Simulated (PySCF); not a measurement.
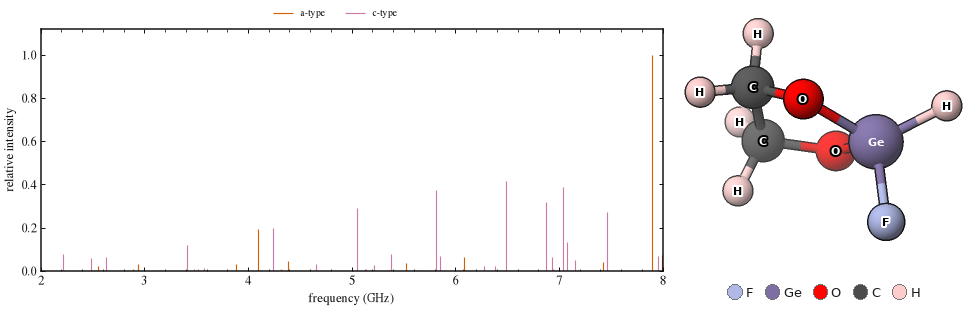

C₂H₅FGeO₂, SMILES [F][GeH]1[O]CC[O]1, singlet. Simulated rotational absorption lines between 2 and 8 GHz at 5 K: rigid rotor with the equilibrium constants and dipole of one optimised conformer (PBE0-D3(BJ)/def2-SVP, PySCF 2.14.0), commonest isotopes; no centrifugal distortion, hyperfine structure, internal rotation or nuclear-spin weights; lines within 1 MHz of each other are summed. Lines of different type are drawn apart.

What are the rotational constants, and what kind of rotor is it?

Rotational constants A, B, C = 4.683, 2.195, 1.900 GHz; Ray's κ = −0.79, an asymmetric top on the prolate side.

Assign the strongest lines, as J(Ka,Kc).

| GHz | upper | lower | type | relative intensity |
| --- | --- | --- | --- | --- |
| 7.89 | 2(1,2) | 1(1,1) | a | 1.00 |
| 6.48 | 4(2,3) | 4(1,3) | c | 0.41 |
| 7.04 | 3(2,2) | 3(1,2) | c | 0.39 |
| 5.82 | 5(2,4) | 5(1,4) | c | 0.37 |
| 6.88 | 1(1,0) | 0(0,0) | c | 0.32 |
| 5.05 | 6(2,5) | 6(1,5) | c | 0.29 |

Caveats: coarse grid, loose stop and no frequency check, small forces are noise and the end may be a saddle.

Run time: the PBE0-D3(BJ)/def2-SVP geometry optimisation behind this (11 atoms in its input) took 50 s of wall time on one thread of Intel Xeon 6975P-C, with a peak memory of 0.52 GiB. The host was shared, so the time is rough.
